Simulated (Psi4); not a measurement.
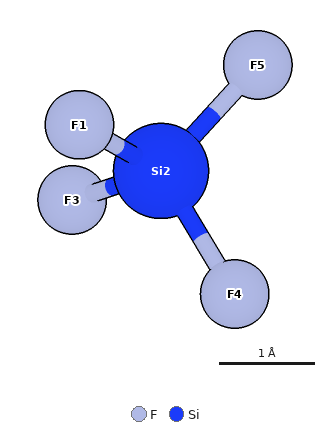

Figure 1. The structure as given in the input (ball-and-stick view, seen at a tilt; atoms are numbered from 1 in the order of the input).

## Single-point calculation, with input and output: SiF₄ (charge +1)

The run: single-point calculation of SiF₄, charge +1, multiplicity 2. Method and program: HSE06/6-311+G**, UKS (Psi4 1.11).

The geometry is that of the parent species in another charge or spin state. The geometry comes from this level: PBE0-D4/def2-TZVP.

### Input (job.json)
```
{
  "schema_name": "qcschema_input",
  "schema_version": 1,
  "molecule": {
    "schema_name": "qcschema_molecule",
    "schema_version": 2,
    "symbols": ["F", "Si", "F", "F", "F"],
    "geometry": [0.27060878, -1.49653081, 2.52932283, 0.0, 0.0, 0.0, -1.97873223, 2.16264037, 0.34345772, -0.901834, -1.82889584, -2.13357638, 2.60995744, 1.16278628, -0.73920417],
    "molecular_charge": 1,
    "molecular_multiplicity": 2,
    "fix_symmetry": "c1",
    "fix_com": true,
    "fix_orientation": true
  },
  "driver": "energy",
  "model": {
    "method": "hse06",
    "basis": "6-311+G**"
  },
  "keywords": {
    "reference": "uks",
    "puream": true,
    "e_convergence": 1e-09,
    "d_convergence": 1e-08,
    "scf_type": "pk",
    "dft_radial_points": 99,
    "dft_spherical_points": 590,
    "maxiter": 100
  }
}
```

Launched with:
```bash
psi4 --qcschema job.json -n 1 --memory 2200MB
```

### What the program printed
```
Psi4 1.11 release

   => Loading Basis Set <=

    Name: 6-311+G**
    Role: ORBITAL
    Keyword: BASIS

         ---------------------------------------------------------
                                   SCF
                              UKS Reference
                        1 Threads,   2098 MiB Core
         ---------------------------------------------------------

  ==> Geometry <==

    Molecular point group: c1
    Full point group: C1

    Geometry (in Bohr), charge = 1, multiplicity = 2:

       Center              X                  Y                   Z               Mass
    ------------   -----------------  -----------------  -----------------  -----------------
         F            0.270608780000    -1.496530810000     2.529322830000    18.998403162730
         SI           0.000000000000     0.000000000000     0.000000000000    27.976926534650
         F           -1.978732230000     2.162640370000     0.343457720000    18.998403162730
         F           -0.901834000000    -1.828895840000    -2.133576380000    18.998403162730
         F            2.609957440000     1.162786280000    -0.739204170000    18.998403162730

  Running in c1 symmetry.

  Rotational constants: A =      0.13642  B =      0.13642  C =      0.13642 [cm^-1]
  Rotational constants: A =   4089.80896  B =   4089.68736  C =   4089.67880 [MHz]
  Nuclear repulsion =  271.610939672797599

  Charge       = 1
  Multiplicity = 2
  Electrons    = 49
  Nalpha       = 25
  Nbeta        = 24

  ==> Algorithm <==

  SCF Algorithm Type is PK.
  DIIS enabled.
  MOM disabled.
  Fractional occupation disabled.
  Guess Type is SAD.
  Energy threshold   = 1.00e-09
  Density threshold  = 1.00e-08
  Integral threshold = 1.00e-12

  ==> Primary Basis <==

  Basis Set: 6-311+G**
    Blend: 6-311+G**
    Number of shells: 54
    Number of basis functions: 118
    Number of Cartesian functions: 123
    Spherical Harmonics?: true
    Max angular momentum: 2

  ==> DFT Potential <==

   => LibXC <=

    Version 7.1.2

   => Composite Functional: HSE06 <=

    HSE06 Hyb-GGA Exchange-Correlation Functional

    Deriv               =              1
    GGA                 =           TRUE
    Meta                =          FALSE

    Exchange Hybrid     =           TRUE
    MP2 Hybrid          =          FALSE

   => Exchange Functionals <=

    1.0000   short-range part of the PBE (default w=0 gives PBEh) [omega = 0.1100]
    -0.2500   short-range part of the PBE (default w=0 gives PBEh) [omega = 0.1100]

   => Exact (HF) Exchange <=

    -0.2500            HF,LR [omega = 0.1100]
    0.2500               HF

   => Correlation Functionals <=

    1.0000   Perdew, Burke & Ernzerhof

   => LibXC Density Thresholds  <==

    XC_HYB_GGA_XC_HSE06:  1.00E-15

   => Molecular Quadrature <=

    Radial Scheme          =       TREUTLER
    Pruning Scheme         =           NONE
    Nuclear Scheme         =       TREUTLER

    Blocking Scheme        =         OCTREE
    BS radius alpha        =              1
    Pruning alpha          =              1
    Radial Points          =             99
    Spherical Points       =            590
    Total Points           =         284007
    Total Blocks           =           2170
    Max Points             =            256
    Max Functions          =            110
    Weights Tolerance      =       1.00E-15

  ==> Integral Setup <==

  Using in-core PK algorithm.
   Calculation information:
      Number of atoms:                   5
      Number of AO shells:              54
      Number of primitives:            101
      Number of atomic orbitals:       123
      Number of basis functions:       118

      Integral cutoff                 1.00e-12
      Number of threads:                 1

  Performing in-core PK
  Using 73952193 doubles for integral storage.
  We computed 900911 shell quartets total.
  Whereas there are 1103355 unique shell quartets.

  Computing range-separated integrals for PK
  We computed 900911 wK shell quartets total.
  Whereas there are 1103355 wK unique shell quartets.

  ==> DiskJK: Disk-Based J/K Matrices <==

    J tasked:                  Yes
    K tasked:                  Yes
    wK tasked:                 Yes
    Omega:               1.100E-01
    Memory [MiB]:             1479
    Schwarz Cutoff:          1E-12

  Cached 12.5% of DFT collocation blocks in 0.084 [GiB].

  Minimum eigenvalue in the overlap matrix is 4.6159849779E-04.
  Reciprocal condition number of the overlap matrix is 6.5744407978E-05.
    Using symmetric orthogonalization.

  ==> Pre-Iterations <==

  SCF Guess: Superposition of Atomic Densities via on-the-fly atomic UHF (no occupation information).

   -------------------------
    Irrep   Nso     Nmo
   -------------------------
     A        118     118
   -------------------------
    Total     118     118
   -------------------------

  ==> Iterations <==

                        Total Energy        Delta E     RMS |[F,P]|

   @UKS iter SAD:  -688.30612302606505   -6.88306e+02   0.00000e+00
   @UKS iter   1:  -688.15610600102207    1.50017e-01   4.27238e-03 DIIS/ADIIS
   @UKS iter   2:  -687.86026233797543    2.95844e-01   8.39770e-03 DIIS/ADIIS
   @UKS iter   3:  -688.14544341743317   -2.85181e-01   4.09474e-03 DIIS/ADIIS
   @UKS iter   4:  -688.22370699159103   -7.82636e-02   4.57749e-04 DIIS/ADIIS
   @UKS iter   5:  -688.22379904539218   -9.20538e-05   4.75390e-04 DIIS/ADIIS
   @UKS iter   6:  -688.22434034160187   -5.41296e-04   3.56900e-04 DIIS/ADIIS
   @UKS iter   7:  -688.22506221567369   -7.21874e-04   1.01262e-04 DIIS/ADIIS
   @UKS iter   8:  -688.22517443758773   -1.12222e-04   8.60673e-05 DIIS
   @UKS iter   9:  -688.22522738816770   -5.29506e-05   5.73721e-05 DIIS
   @UKS iter  10:  -688.22535756868206   -1.30181e-04   8.46210e-05 DIIS
   @UKS iter  11:  -688.22552966927265   -1.72101e-04   5.20679e-05 DIIS
   @UKS iter  12:  -688.22561363067098   -8.39614e-05   2.70892e-05 DIIS
   @UKS iter  13:  -688.22565287201564   -3.92413e-05   3.00410e-05 DIIS
   @UKS iter  14:  -688.22566133410623   -8.46209e-06   1.28052e-05 DIIS
   @UKS iter  15:  -688.22566422892533   -2.89482e-06   8.90072e-06 DIIS
   @UKS iter  16:  -688.22566478356453   -5.54639e-07   1.49065e-06 DIIS
   @UKS iter  17:  -688.22566481342835   -2.98638e-08   8.63451e-07 DIIS
   @UKS iter  18:  -688.22566483438197   -2.09536e-08   1.17547e-06 DIIS
   @UKS iter  19:  -688.22566481858382    1.57982e-08   1.13957e-06 DIIS
   @UKS iter  20:  -688.22566482039383   -1.81001e-09   1.08608e-06 DIIS
   @UKS iter  21:  -688.22566482988589   -9.49206e-09   2.71711e-07 DIIS
   @UKS iter  22:  -688.22566483230025   -2.41437e-09   1.33214e-07 DIIS
   @UKS iter  23:  -688.22566482342802    8.87223e-09   9.01340e-08 DIIS
   @UKS iter  24:  -688.22566482916352   -5.73550e-09   3.55924e-08 DIIS
   @UKS iter  25:  -688.22566481715762    1.20059e-08   6.82943e-09 DIIS
   @UKS iter  26:  -688.22566481715921   -1.59162e-12   5.00511e-09 DIIS
  Energy and wave function converged.

  ==> Post-Iterations <==

   Electrons on quadrature grid:
      Nalpha   =   25.0000005817 ; deviation = 5.817e-07
      Nbeta    =   24.0000005162 ; deviation = 5.162e-07
      Ntotal   =   49.0000010978 ; deviation = 1.098e-06

   @Spin Contamination Metric:   7.169198021E-03
   @S^2 Expected:                7.500000000E-01
   @S^2 Observed:                7.571691980E-01
   @S   Expected:                5.000000000E-01
   @S   Observed:                5.000000000E-01

    Orbital Energies [Eh]
    ---------------------

    Alpha Occupied:

       1A    -66.689189     2A    -25.123226     3A    -25.123225
       4A    -25.123223     5A    -25.123218     6A     -5.760795
       7A     -4.095856     8A     -4.095856     9A     -4.095849
      10A     -1.604662    11A     -1.569634    12A     -1.569633
      13A     -1.569510    14A     -0.926991    15A     -0.862325
      16A     -0.862322    17A     -0.856413    18A     -0.826499
      19A     -0.806233    20A     -0.806233    21A     -0.801952
      22A     -0.792119    23A     -0.784053    24A     -0.761768
      25A     -0.761768

    Alpha Virtual:

      26A     -0.269678    27A     -0.181593    28A     -0.181586
      29A     -0.177458    30A     -0.107839    31A     -0.086786
      32A     -0.086784    33A     -0.085882    34A     -0.008618
      35A     -0.003245    36A      0.021445    37A      0.021445
      38A      0.022072    39A      0.063729    40A      0.086420
      41A      0.086422    42A      0.086873    43A      0.109908
      44A      0.112247    45A      0.112247    46A      0.134658
      47A      0.190875    48A      0.190877    49A      0.192809
      50A      0.220722    51A      0.220733    52A      0.222557
      53A      0.303306    54A      0.308142    55A      0.432116
      56A      0.649617    57A      0.649625    58A      0.649892
      59A      0.926655    60A      0.926656    61A      0.928692
      62A      1.018872    63A      1.027616    64A      1.028674
      65A      1.028680    66A      1.039193    67A      1.075302
      68A      1.075310    69A      1.077311    70A      1.159048
      71A      1.161127    72A      1.161131    73A      1.166323
      74A      1.663096    75A      1.671578    76A      1.671592
      77A      1.671909    78A      3.375838    79A      3.390172
      80A      3.390173    81A      3.408852    82A      3.408936
      83A      3.408936    84A      3.409535    85A      3.409618
      86A      3.431192    87A      3.431192    88A      3.435369
      89A      3.538415    90A      3.538416    91A      3.552492
      92A      3.595618    93A      3.609436    94A      3.628622
      95A      3.950910    96A      3.954791    97A      3.954791
      98A      5.504755    99A      5.890481   100A      5.913513
     101A      5.992299   102A      5.997103   103A      5.997116
     104A      6.008439   105A      6.012919   106A      6.012926
     107A      6.062904   108A      6.108773   109A      6.108777
     110A      6.117959   111A     11.169600   112A     11.169615
     113A     11.169669   114A     66.521242   115A     66.521260
     116A     66.521264   117A     66.522633   118A    141.076143

    Beta Occupied:

       1A    -66.689488     2A    -25.113929     3A    -25.113929
       4A    -25.113927     5A    -25.113925     6A     -5.761267
       7A     -4.096464     8A     -4.096464     9A     -4.096296
      10A     -1.583116    11A     -1.545161    12A     -1.545159
      13A     -1.545119    14A     -0.919579    15A     -0.848567
      16A     -0.844342    17A     -0.844341    18A     -0.793891
      19A     -0.783786    20A     -0.769617    21A     -0.769615
      22A     -0.757363    23A     -0.729979    24A     -0.729975

    Beta Virtual:

      25A     -0.683748    26A     -0.267419    27A     -0.177255
      28A     -0.173734    29A     -0.173727    30A     -0.107997
      31A     -0.087412    32A     -0.087409    33A     -0.087046
      34A     -0.002848    35A     -0.000789    36A      0.022087
      37A      0.022087    38A      0.022205    39A      0.063177
      40A      0.085956    41A      0.085958    42A      0.086590
      43A      0.113017    44A      0.113018    45A      0.113461
      46A      0.135323    47A      0.191698    48A      0.191700
      49A      0.192856    50A      0.221920    51A      0.221931
      52A      0.222085    53A      0.305557    54A      0.306050
      55A      0.431025    56A      0.650765    57A      0.650774
      58A      0.651665    59A      0.925326    60A      0.925328
      61A      0.927042    62A      1.037258    63A      1.037264
      64A      1.041638    65A      1.041978    66A      1.046043
      67A      1.081143    68A      1.081945    69A      1.081952
      70A      1.162439    71A      1.169688    72A      1.172473
      73A      1.172479    74A      1.672122    75A      1.681318
      76A      1.681504    77A      1.681517    78A      3.401292
      79A      3.401292    80A      3.403945    81A      3.436844
      82A      3.437448    83A      3.437449    84A      3.437686
      85A      3.437827    86A      3.460177    87A      3.460178
      88A      3.460311    89A      3.557206    90A      3.559204
      91A      3.559206    92A      3.606742    93A      3.633628
      94A      3.635931    95A      3.965041    96A      3.965042
      97A      3.965835    98A      5.504956    99A      5.919802
     100A      5.926689   101A      6.014794   102A      6.016106
     103A      6.016116   104A      6.023678   105A      6.023685
     106A      6.028286   107A      6.068226   108A      6.124078
     109A      6.127205   110A      6.127210   111A     11.168878
     112A     11.168893   113A     11.169243   114A     66.528884
     115A     66.528889   116A     66.528893   117A     66.530267
     118A    141.075833

    Final Occupation by Irrep:
              A
    DOCC [    24 ]
    SOCC [     1 ]
    NA   [    25 ]
    NB   [    24 ]

  @UKS Final Energy:  -688.22566481715921

   => Energetics <=

    Nuclear Repulsion Energy =            271.6109396727975991
    One-Electron Energy =               -1483.8317083212255056
    Two-Electron Energy =                 571.7813109545542147
    DFT Exchange-Correlation Energy =     -47.7862071232854575
    Empirical Dispersion Energy =           0.0000000000000000
    VV10 Nonlocal Energy =                  0.0000000000000000
    Total Energy =                       -688.2256648171592133

  UHF NO Occupations:
  HONO-2 :   23  A 1.9987119
  HONO-1 :   24  A 1.9987119
  HONO-0 :   25  A 1.0000000
  LUNO+0 :   26  A 0.0012881
  LUNO+1 :   27  A 0.0012881
  LUNO+2 :   28  A 0.0007595
  LUNO+3 :   29  A 0.0000498

Computation Completed

Properties will be evaluated at   0.000000,   0.000000,   0.000000 [a0]

Properties computed using the SCF density matrix

 Multipole Moments:

 ------------------------------------------------------------------------------------
     Multipole            Electronic (a.u.)      Nuclear  (a.u.)        Total (a.u.)
 ------------------------------------------------------------------------------------

 L = 1.  Multiply by 2.5417464519 to convert [e a0] to [Debye]
 Dipole X            :          0.0000064           -0.0000001            0.0000063
 Dipole Y            :          0.0000207           -0.0000000            0.0000207
 Dipole Z            :          0.0000023           -0.0000000            0.0000023
 Magnitude           :                                                    0.0000218

 ------------------------------------------------------------------------------------

	total time  =        118 seconds =       1.97 minutes

    Psi4 run time: 0:01:58.53
```

### File result.json
```
{
 "driver": "energy",
 "model": {
  "method": "hse06",
  "basis": "6-311+G**"
 },
 "success": true,
 "return_result": -688.2256648171592,
 "properties": {
  "calcinfo_nbasis": 118,
  "calcinfo_nmo": 118,
  "calcinfo_nalpha": 25,
  "calcinfo_nbeta": 24,
  "calcinfo_natom": 5,
  "nuclear_repulsion_energy": 271.6109396727976,
  "return_energy": -688.2256648171592,
  "scf_one_electron_energy": -1483.8317083212255,
  "scf_two_electron_energy": 571.7813109545542,
  "scf_xc_energy": -47.78620712328546,
  "scf_dipole_moment": [6.306645084275253e-06, 2.069821944239436e-05, 2.2698801076248554e-06],
  "scf_total_energy": -688.2256648171592,
  "scf_iterations": 26
 }
}
```

### Summary

```csv
quantity,value
outcome,converged
total energy,−688.225665 hartree
basis functions,118
⟨S²⟩,0.757
hardware,"1 thread of Intel Xeon @ 2.90GHz (Ice Lake), 32 GiB of memory available, shared host"
wall time,2 min
peak memory,0.86 GiB
```
